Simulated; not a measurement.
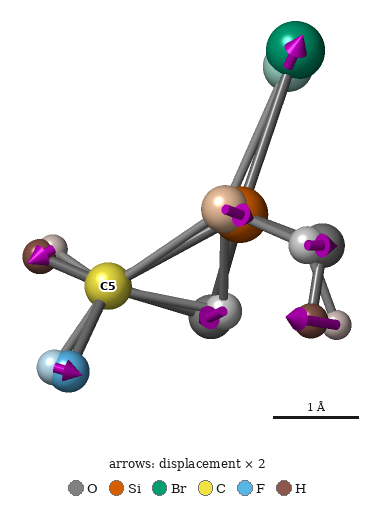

A relaxation of CH₂BrFO₂Si (coarse preliminary run). The starting structure is drawn faded, the final one solid; purple arrows show the displacements, 2 times their true length. The two geometries are superimposed by the best rigid fit.

A ball-and-stick model, seen from a free direction.

The start comes from a force field.

All numbers below come from RKS PBE-D4/def2-SVP.

The input:
```yaml
crystal:
  periodic: [false, false, false]
  atoms:
    - {symbol: O, position_ang: [0.759100, -0.576900, -1.712400]}
    - {symbol: Si, position_ang: [0.605200, -0.341000, -0.096000]}
    - {symbol: Br, position_ang: [2.503200, -0.164400, 0.895400]}
    - {symbol: O, position_ang: [-0.129900, 1.095200, 0.163700]}
    - {symbol: C, position_ang: [-0.913400, 0.029000, 0.785900]}
    - {symbol: F, position_ang: [-2.143300, -0.287700, 0.261800]}
    - {symbol: H, position_ang: [0.319300, 0.183100, -2.228800]}
    - {symbol: H, position_ang: [-0.908100, 0.005500, 1.874600]}
basis:
  gaussian: {orbitals: def2-SVP}
hamiltonian: {xc: pbe, dispersion: d4}
relax: {f_tol: 0.03, max_steps: 200}
```

Launched with:
```bash
dft run in.yaml --threads 4 --pin off --events-out ev --progress --plain --max-ram 10444MiB
```

Q: What did the optimiser do to the structure, and how much energy did it gain?

A: H7 moves most after the best rigid fit: 0.46 Å. Largest moves by element: H 0.46 Å, O 0.28 Å, Si 0.26 Å, Br 0.25 Å, F 0.18 Å, C 0.03 Å. Some distances before and after: Si2–O4 1.634 → 1.702 Å, Si2–Br3 2.149 → 2.199 Å, O1–H7 1.019 → 0.976 Å, Si2–C5 1.795 → 1.835 Å. Among the angles between lasting bonds that change: Br3–Si2–O4 104.6° → 117.5°, O1–Si2–O4 109.0° → 118.6°, Si2–C5–H8 118.9° → 128.3°. Among other motions, torsion angles change about O1–Si2 by about 40°. The energy falls by 0.554 eV in 11 accepted moves (13 points after the start). Largest force component: 2.5 eV/Å at the start, 0.012 eV/Å at the end. The line search rejected the trial steps at points 8, 12 of the run, counted from 0. Cost: 24 s on 4 threads of Arm Neoverse V2 (shared host).
